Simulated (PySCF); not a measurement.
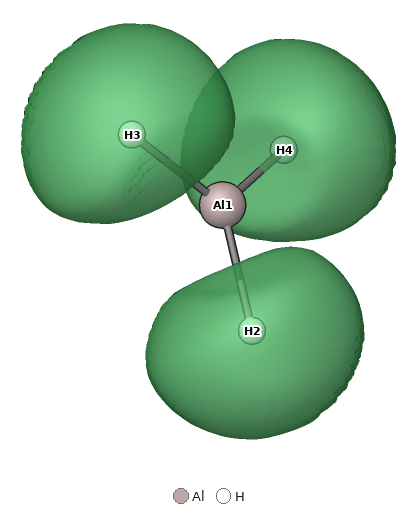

Figure. AlH3 (aluminum trihydride). Isosurface of the ELF at 0.9 (green), seen at an oblique angle. Only the valence region is drawn (cores and ρ < 0.01 e/Å³ removed).

Geometry: PBE0-D3(BJ)/def2-SVP.

Computed with CAM-B3LYP/def2-SVPD, SCF density, gas phase in PySCF 2.14.0.

What do the ELF domains correspond to?

The surface consists of three regions around hydrogen nuclei.

Values along some short contacts:
Al–H (1.59 Å): the ELF climbs to about 1 towards the hydrogen.

Time and hardware: the TDDFT CAM-B3LYP/def2-SVPD run behind this (4 atoms in its input) took 4 s of wall time on one thread of Arm Neoverse V1, with a peak memory of 0.26 GiB. The host was shared with other jobs, which can slow a run.
